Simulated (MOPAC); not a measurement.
# BSiH4SO (SMILES [SiH3]O[B]S) at AM1, part 2 of 2

MOPAC 23.2.5. Earlier steps stand in the parts before.

## (3) The singlet cation: a structure relaxation at AM1

Input file job.mop:

```
AM1 DISP GNORM=0.05 CYCLES=300 CHARGE=1 AUX(PRECISION=9) THREADS=1
optimise of BH4OSSi

Si    -0.929815 +1     1.292417 +1     0.092319 +1
O      0.237538 +1    -0.012333 +1     0.442886 +1
B      0.965366 +1    -0.916754 +1     0.005128 +1
S      1.790067 +1    -2.002226 +1    -1.094898 +1
H     -0.326225 +1     2.225708 +1    -0.844894 +1
H     -1.207240 +1     1.935357 +1     1.366562 +1
H     -2.133929 +1     0.701728 +1    -0.468973 +1
H      2.416554 +1    -2.651426 +1    -0.125174 +1
```

Run with:

```bash
mopac job.mop
```

job.out:

```text
MOPAC v23.2.5
AM1 CALCULATION RESULTS

 *  AM1        - The AM1 Hamiltonian to be used
 *
 *
 *
 *                 CHARGE ON SYSTEM = +1
 *
 *
 *
 *  THREADS=1  - MULTI-THREADING NOT USED
 *  CYCLES=    - DO A MAXIMUM OF 300 STEPS
 *  GNORM      - EXIT WHEN GRADIENT NORM DROPS BELOW 0.050
 *  AUX        - OUTPUT AUXILIARY INFORMATION
 *  DISP       - PRINT DISPERSION AND HYDROGEN BOND ENERGIES
AM1 DISP GNORM=0.05 CYCLES=300 CHARGE=1 AUX(PRECISION=9) THREADS=1
 optimise of BH4OSSi

   ATOM   CHEMICAL          X               Y               Z
  NUMBER   SYMBOL      (ANGSTROMS)     (ANGSTROMS)     (ANGSTROMS)

     1      Si         -0.92981500  *   1.29241700  *   0.09231900  *
     2       O          0.23753800  *  -0.01233300  *   0.44288600  *
     3       B          0.96536600  *  -0.91675400  *   0.00512800  *
     4       S          1.79006700  *  -2.00222600  *  -1.09489800  *
     5       H         -0.32622500  *   2.22570800  *  -0.84489400  *
     6       H         -1.20724000  *   1.93535700  *   1.36656200  *
     7       H         -2.13392900  *   0.70172800  *  -0.46897300  *
     8       H          2.41655400  *  -2.65142600  *  -0.12517400  *

          CARTESIAN COORDINATES

    NO.       ATOM           X           Y           Z

     1        Si         -0.9298      1.2924      0.0923
     2         O          0.2375     -0.0123      0.4429
     3         B          0.9654     -0.9168      0.0051
     4         S          1.7901     -2.0022     -1.0949
     5         H         -0.3262      2.2257     -0.8449
     6         H         -1.2072      1.9354      1.3666
     7         H         -2.1339      0.7017     -0.4690
     8         H          2.4166     -2.6514     -0.1252

           Empirical Formula: H4 O Si B S  =     8 atoms

      MOLECULAR POINT GROUP   :   C1

      RHF CALCULATION, NO. OF DOUBLY OCCUPIED LEVELS = 11

          Geometry optimization using EF

          DIAGONAL MATRIX USED AS START HESSIAN

 CYCLE:     1 TIME:   0.004 TIME LEFT:  2.00D  GRAD.:   105.206 HEAT:  96.65152
 CYCLE:     2 TIME:   0.004 TIME LEFT:  2.00D  GRAD.:   151.120 HEAT:  95.49636
 CYCLE:     3 TIME:   0.004 TIME LEFT:  2.00D  GRAD.:    85.450 HEAT:  92.98152
 CYCLE:     4 TIME:   0.000 TIME LEFT:  2.00D  GRAD.:    24.921 HEAT:  90.87520
 CYCLE:     5 TIME:   0.004 TIME LEFT:  2.00D  GRAD.:    15.760 HEAT:  90.18301
 CYCLE:     6 TIME:   0.004 TIME LEFT:  2.00D  GRAD.:    20.140 HEAT:  89.68840
 CYCLE:     7 TIME:   0.000 TIME LEFT:  2.00D  GRAD.:    18.253 HEAT:  89.25068
 CYCLE:     8 TIME:   0.004 TIME LEFT:  2.00D  GRAD.:    19.282 HEAT:  89.02643
 CYCLE:     9 TIME:   0.000 TIME LEFT:  2.00D  GRAD.:     7.415 HEAT:  88.83958
 CYCLE:    10 TIME:   0.004 TIME LEFT:  2.00D  GRAD.:     6.842 HEAT:  88.72455
 CYCLE:    11 TIME:   0.004 TIME LEFT:  2.00D  GRAD.:    10.611 HEAT:  88.52339
 CYCLE:    12 TIME:   0.000 TIME LEFT:  2.00D  GRAD.:     7.862 HEAT:  88.37121
 CYCLE:    13 TIME:   0.004 TIME LEFT:  2.00D  GRAD.:     6.272 HEAT:  88.29335
 CYCLE:    14 TIME:   0.000 TIME LEFT:  2.00D  GRAD.:     6.543 HEAT:  88.22726
 CYCLE:    15 TIME:   0.004 TIME LEFT:  2.00D  GRAD.:    10.619 HEAT:  88.10555
 CYCLE:    16 TIME:   0.000 TIME LEFT:  2.00D  GRAD.:    13.876 HEAT:  87.97164
 CYCLE:    17 TIME:   0.004 TIME LEFT:  2.00D  GRAD.:     7.929 HEAT:  87.80875
 CYCLE:    18 TIME:   0.000 TIME LEFT:  2.00D  GRAD.:     8.129 HEAT:  87.73401
 CYCLE:    19 TIME:   0.004 TIME LEFT:  2.00D  GRAD.:     6.640 HEAT:  87.63348
 CYCLE:    20 TIME:   0.004 TIME LEFT:  2.00D  GRAD.:     8.502 HEAT:  87.52925
 CYCLE:    21 TIME:   0.000 TIME LEFT:  2.00D  GRAD.:     8.128 HEAT:  87.42721
 CYCLE:    22 TIME:   0.000 TIME LEFT:  2.00D  GRAD.:     3.498 HEAT:  87.39714
 CYCLE:    23 TIME:   0.004 TIME LEFT:  2.00D  GRAD.:     3.734 HEAT:  87.38209
 CYCLE:    24 TIME:   0.000 TIME LEFT:  2.00D  GRAD.:     3.020 HEAT:  87.37632
 CYCLE:    25 TIME:   0.004 TIME LEFT:  2.00D  GRAD.:     1.776 HEAT:  87.37193
 CYCLE:    26 TIME:   0.000 TIME LEFT:  2.00D  GRAD.:     2.455 HEAT:  87.36664
 CYCLE:    27 TIME:   0.004 TIME LEFT:  2.00D  GRAD.:     1.495 HEAT:  87.36368
 CYCLE:    28 TIME:   0.000 TIME LEFT:  2.00D  GRAD.:     2.520 HEAT:  87.36439
 CYCLE:    29 TIME:   0.004 TIME LEFT:  2.00D  GRAD.:     0.403 HEAT:  87.35945
 CYCLE:    30 TIME:   0.000 TIME LEFT:  2.00D  GRAD.:     0.540 HEAT:  87.35920
 CYCLE:    31 TIME:   0.004 TIME LEFT:  2.00D  GRAD.:     0.352 HEAT:  87.35890
 CYCLE:    32 TIME:   0.000 TIME LEFT:  2.00D  GRAD.:     1.020 HEAT:  87.35905
 CYCLE:    33 TIME:   0.004 TIME LEFT:  2.00D  GRAD.:     0.418 HEAT:  87.35867
 CYCLE:    34 TIME:   0.000 TIME LEFT:  2.00D  GRAD.:     3.054 HEAT:  87.36379
 CYCLE:    35 TIME:   0.004 TIME LEFT:  2.00D  GRAD.:     0.200 HEAT:  87.35856
 CYCLE:    36 TIME:   0.004 TIME LEFT:  2.00D  GRAD.:     0.507 HEAT:  87.35869
 CYCLE:    37 TIME:   0.000 TIME LEFT:  2.00D  GRAD.:     0.292 HEAT:  87.35856
 CYCLE:    38 TIME:   0.004 TIME LEFT:  2.00D  GRAD.:     4.118 HEAT:  87.36652
 CYCLE:    39 TIME:   0.004 TIME LEFT:  2.00D  GRAD.:     0.320 HEAT:  87.35846
 CYCLE:    40 TIME:   0.000 TIME LEFT:  2.00D  GRAD.:     1.042 HEAT:  87.35930
 CYCLE:    41 TIME:   0.004 TIME LEFT:  2.00D  GRAD.:     0.472 HEAT:  87.35863
 CYCLE:    42 TIME:   0.000 TIME LEFT:  2.00D  GRAD.:     1.652 HEAT:  87.35954
 CYCLE:    43 TIME:   0.004 TIME LEFT:  2.00D  GRAD.:     0.237 HEAT:  87.35831
 CYCLE:    44 TIME:   0.000 TIME LEFT:  2.00D  GRAD.:     0.125 HEAT:  87.35831
 CYCLE:    45 TIME:   0.004 TIME LEFT:  2.00D  GRAD.:     0.130 HEAT:  87.35827
 CYCLE:    46 TIME:   0.000 TIME LEFT:  2.00D  GRAD.:     1.901 HEAT:  87.35716
 CYCLE:    47 TIME:   0.004 TIME LEFT:  2.00D  GRAD.:     0.553 HEAT:  87.35672
 CYCLE:    48 TIME:   0.000 TIME LEFT:  2.00D  GRAD.:     0.275 HEAT:  87.35774
 CYCLE:    49 TIME:   0.004 TIME LEFT:  2.00D  GRAD.:     0.393 HEAT:  87.35689
 CYCLE:    50 TIME:   0.000 TIME LEFT:  2.00D  GRAD.:     0.522 HEAT:  87.35649
 CYCLE:    51 TIME:   0.004 TIME LEFT:  2.00D  GRAD.:     0.678 HEAT:  87.35607
 CYCLE:    52 TIME:   0.000 TIME LEFT:  2.00D  GRAD.:     0.467 HEAT:  87.35575
 CYCLE:    53 TIME:   0.004 TIME LEFT:  2.00D  GRAD.:     3.223 HEAT:  87.36052
 CYCLE:    54 TIME:   0.004 TIME LEFT:  2.00D  GRAD.:     0.706 HEAT:  87.35468
 CYCLE:    55 TIME:   0.004 TIME LEFT:  2.00D  GRAD.:     1.649 HEAT:  87.35778
 CYCLE:    56 TIME:   0.000 TIME LEFT:  2.00D  GRAD.:     0.379 HEAT:  87.35535
 CYCLE:    57 TIME:   0.016 TIME LEFT:  2.00D  GRAD.:     3.134 HEAT:  87.36071
 CYCLE:    58 TIME:   0.000 TIME LEFT:  2.00D  GRAD.:     0.891 HEAT:  87.35429
 CYCLE:    59 TIME:   0.004 TIME LEFT:  2.00D  GRAD.:     0.846 HEAT:  87.35413
 CYCLE:    60 TIME:   0.000 TIME LEFT:  2.00D  GRAD.:     0.660 HEAT:  87.35346
 CYCLE:    61 TIME:   0.004 TIME LEFT:  2.00D  GRAD.:     0.210 HEAT:  87.35322
 CYCLE:    62 TIME:   0.000 TIME LEFT:  2.00D  GRAD.:     0.260 HEAT:  87.35338
 CYCLE:    63 TIME:   0.004 TIME LEFT:  2.00D  GRAD.:     0.335 HEAT:  87.35366
 CYCLE:    64 TIME:   0.004 TIME LEFT:  2.00D  GRAD.:     0.272 HEAT:  87.35338
 CYCLE:    65 TIME:   0.000 TIME LEFT:  2.00D  GRAD.:     0.927 HEAT:  87.35350
 CYCLE:    66 TIME:   0.004 TIME LEFT:  2.00D  GRAD.:     0.262 HEAT:  87.35304
 CYCLE:    67 TIME:   0.000 TIME LEFT:  2.00D  GRAD.:     0.292 HEAT:  87.35295
 CYCLE:    68 TIME:   0.004 TIME LEFT:  2.00D  GRAD.:     0.294 HEAT:  87.35284
 CYCLE:    69 TIME:   0.004 TIME LEFT:  2.00D  GRAD.:     0.272 HEAT:  87.35272
 CYCLE:    70 TIME:   0.000 TIME LEFT:  2.00D  GRAD.:     0.235 HEAT:  87.35271
 CYCLE:    71 TIME:   0.004 TIME LEFT:  2.00D  GRAD.:     0.564 HEAT:  87.35291
 CYCLE:    72 TIME:   0.000 TIME LEFT:  2.00D  GRAD.:     0.515 HEAT:  87.35319
 CYCLE:    73 TIME:   0.004 TIME LEFT:  2.00D  GRAD.:     0.122 HEAT:  87.35266
 CYCLE:    74 TIME:   0.000 TIME LEFT:  2.00D  GRAD.:     0.103 HEAT:  87.35270
 CYCLE:    75 TIME:   0.004 TIME LEFT:  2.00D  GRAD.:     0.125 HEAT:  87.35279
 CYCLE:    76 TIME:   0.000 TIME LEFT:  2.00D  GRAD.:     0.096 HEAT:  87.35280
 CYCLE:    77 TIME:   0.004 TIME LEFT:  2.00D  GRAD.:     1.070 HEAT:  87.35451
 CYCLE:    78 TIME:   0.000 TIME LEFT:  2.00D  GRAD.:     0.096 HEAT:  87.35279
 CYCLE:    79 TIME:   0.004 TIME LEFT:  2.00D  GRAD.:     0.089 HEAT:  87.35279
 CYCLE:    80 TIME:   0.000 TIME LEFT:  2.00D  GRAD.:     0.041 HEAT:  87.35276

     GRADIENT =  0.04076 IS LESS THAN CUTOFF =  0.05000

 -------------------------------------------------------------------------------
 AM1 DISP GNORM=0.05 CYCLES=300 CHARGE=1 AUX(PRECISION=9) THREADS=1
 optimise of BH4OSSi

     GEOMETRY OPTIMISED USING EIGENVECTOR FOLLOWING (EF).
     SCF FIELD WAS ACHIEVED

                              AM1 CALCULATION

          FINAL HEAT OF FORMATION =         87.35276 KCAL/MOL =     365.48395 KJ/MOL

          TOTAL ENERGY            =     -16544.39163 KCAL/MOL = ELECTRONIC ENERGY + CORE-CORE REPULSION
          ENERGY OF ATOMS         =      16631.74439 KCAL/MOL
                              SUM =         87.35276 KCAL/MOL
          DISPERSION ENERGY       =          0.00000 KCAL/MOL
                              SUM =         87.35276 KCAL/MOL = FINAL HEAT OF FORMATION

          TOTAL ENERGY            =       -717.43272 EV
          ELECTRONIC ENERGY       =      -1862.44785 EV
          CORE-CORE REPULSION     =       1145.01512 EV
          COSMO AREA              =        135.74 SQUARE ANGSTROMS
          COSMO VOLUME            =        122.45 CUBIC ANGSTROMS

          GRADIENT NORM           =          0.04076          =       0.01441 PER ATOM
          IONIZATION POTENTIAL    =         14.972536 EV
          HOMO LUMO ENERGIES (EV) =        -14.973 -6.422
          NO. OF FILLED LEVELS    =         11
          MOLECULAR WEIGHT        =         90.9865         POINT GROUP:  Cs

          MOLECULAR DIMENSIONS (Angstroms)

            Atom       Atom       Distance
            H     8    H     5     5.68898
            S     4    H     6     3.30482
            H     7    H     5     2.29972

          SCF CALCULATIONS        =         87

          WALL-CLOCK TIME         =      0.199 SECONDS
          COMPUTATION TIME        =      0.109 SECONDS

   ATOM   CHEMICAL          X               Y               Z
  NUMBER   SYMBOL      (ANGSTROMS)     (ANGSTROMS)     (ANGSTROMS)

     1      Si         -0.99883925  *   1.39230012  *   0.24474368  *
     2       O          0.18481970  *   0.00186840  *  -0.05474740  *
     3       B          0.91533624  *  -0.90476067  *  -0.38146896  *
     4       S          1.91206014  *  -2.14814244  *  -0.89073799  *
     5       H         -0.41255726  *   2.45951941  *  -0.53259793  *
     6       H         -0.91170323  *   1.53300079  *   1.68000712  *
     7       H         -2.23748096  *   0.84963425  *  -0.26324492  *
     8       H          2.36111858  *  -2.43094877  *   0.33606045  *

                             CARTESIAN COORDINATES

   1   Si       -0.998839250     1.392300120     0.244743678
   2    O        0.184819700     0.001868401    -0.054747397
   3    B        0.915336239    -0.904760668    -0.381468963
   4    S        1.912060136    -2.148142439    -0.890737989
   5    H       -0.412557264     2.459519405    -0.532597925
   6    H       -0.911703229     1.533000786     1.680007117
   7    H       -2.237480961     0.849634248    -0.263244923
   8    H        2.361118575    -2.430948768     0.336060453

           Empirical Formula: H4 O Si B S  =     8 atoms

      MOLECULAR POINT GROUP   :   Cs

                  EIGENVALUES
 -44.77030 -29.04230 -25.34639 -22.23065 -21.77122 -20.89187 -19.80454 -17.54367
 -17.01657 -16.89914 -14.97254  -6.42189  -4.76748  -4.35382  -3.41387  -3.14778
  -3.03260  -2.57521  -2.48688   1.06730

              NET ATOMIC CHARGES AND DIPOLE CONTRIBUTIONS

  ATOM NO.   TYPE          CHARGE      No. of ELECS.   s-Pop       p-Pop
    1         Si           1.232614        2.7674     0.88308     1.88430
    2          O          -0.432821        6.4328     1.75471     4.67811
    3          B           0.228483        2.7715     1.22565     1.54587
    4          S           0.389991        5.6100     1.87857     3.73144
    5          H          -0.168473        1.1685     1.16847
    6          H          -0.166737        1.1667     1.16674
    7          H          -0.169233        1.1692     1.16923
    8          H           0.086176        0.9138     0.91382
 DIPOLE           X         Y         Z       TOTAL
 POINT-CHG.    -0.221     0.265     0.258     0.431
 HYBRID        -0.143     0.405     1.228     1.301
 SUM           -0.365     0.670     1.486     1.671

          ATOMIC ORBITAL ELECTRON POPULATIONS

     Atom    s        px        py        pz
    1 Si   0.88308   0.58903   0.50842   0.78686
    2  O   1.75471   1.55714   1.47883   1.64213
    3  B   1.22565   0.54695   0.60615   0.39278
    4  S   1.87857   1.40453   1.24434   1.08257
    5  H   1.16847
    6  H   1.16674
    7  H   1.16923
    8  H   0.91382

 *                    *
 * JOB ENDED NORMALLY *
 *                    *

 TOTAL JOB TIME:             0.20 SECONDS

 == MOPAC DONE ==
```

It took 0.22 s on 1 thread of Intel Xeon Platinum 8259CL at 2.50GHz (Skylake/Cascade Lake), shared host.

Step by step:

| step | energy from the first frame kept (eV) | largest force (eV/Å) |
| --- | --- | --- |
| 0 | 0.0000 | 3.0376 |
| 4 | -0.2805 | 0.3160 |
| 8 | -0.3388 | 0.1738 |
| 12 | -0.3624 | 0.1426 |
| 16 | -0.3835 | 0.1729 |
| 20 | -0.4000 | 0.2088 |
| 24 | -0.4024 | 0.0517 |
| 28 | -0.4029 | 0.0109 |
| 32 | -0.4030 | 0.0126 |
| 36 | -0.4030 | 0.0078 |
| 40 | -0.4030 | 0.0132 |
| 44 | -0.4030 | 0.0035 |
| 48 | -0.4031 | 0.0110 |
| 52 | -0.4029 | 0.0976 |
| 56 | -0.4029 | 0.0952 |
| 60 | -0.4032 | 0.0051 |
| 64 | -0.4032 | 0.0211 |
| 68 | -0.4032 | 0.0071 |
| 72 | -0.4032 | 0.0028 |
| 76 | -0.4032 | 0.0288 |
| 79 | -0.4032 | 0.0011 |

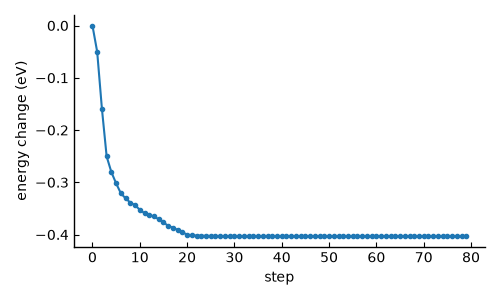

Energy along the run.

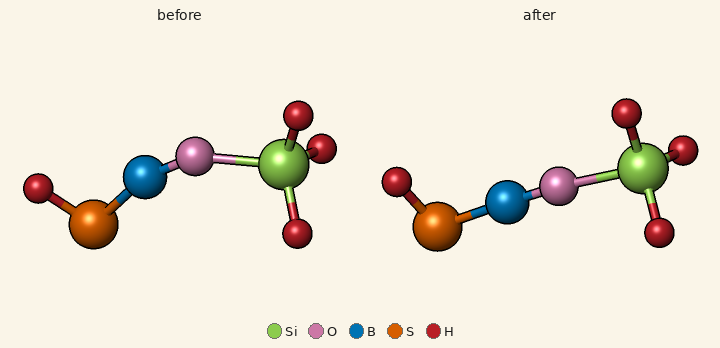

Before and after, at one scale.

After the run. Bond lengths: Si1–O2 1.850 Å, O2–B3 1.209 Å, B3–S4 1.673 Å, Si1–H5 1.445 Å, Si1–H6 1.445 Å, Si1–H7 1.445 Å, S4–H8 1.337 Å. Angles: Si1–O2–B3 173.5°, O2–B3–S4 177.9°, O2–Si1–H5 102.0°, O2–Si1–H6 101.3°, O2–Si1–H7 102.1°, B3–S4–H8 94.5°, H5–Si1–H6 116.0°, H5–Si1–H7 115.9°, H6–Si1–H7 116.0°.

## (4) Summary of results

The summary covers parts 1 to 2.

At AM1:

| quantity | value |
| --- | --- |
| run 1, AM1: total energy at the end | -26.61784 Eh |
| run 1, AM1: dipole moment | 2.62 D |
| run 1, AM1: HOMO energy (over α and β) | -7.58 eV |
| run 1, AM1: LUMO energy (over α and β) | -0.53 eV |
| run 1, AM1: heat of formation | -71.2 kcal/mol |
| run 1, AM1: ⟨S²⟩ | 0.759 |
| singlet cation: total energy at the end | -26.36517 Eh |
| singlet cation: HOMO energy | -14.97 eV |
| singlet cation: LUMO energy | -6.42 eV |
| singlet cation: HOMO–LUMO gap | 8.55 eV |
| singlet cation: heat of formation | 87.4 kcal/mol |
| adiabatic ionisation energy (to the singlet cation, no zero-point term) | 6.876 eV |

**Reading.** The adiabatic ionisation energy (to the singlet cation, no zero-point term) is 6.88 eV (663 kJ/mol). The optimisation (run 1, AM1) took 128 steps and changed the energy by -0.623 eV. Mulliken charges (run 1, AM1) run from -0.59 on O2 to +1.25 on Si1. The optimisation (singlet cation) took 79 steps and changed the energy by -0.403 eV.
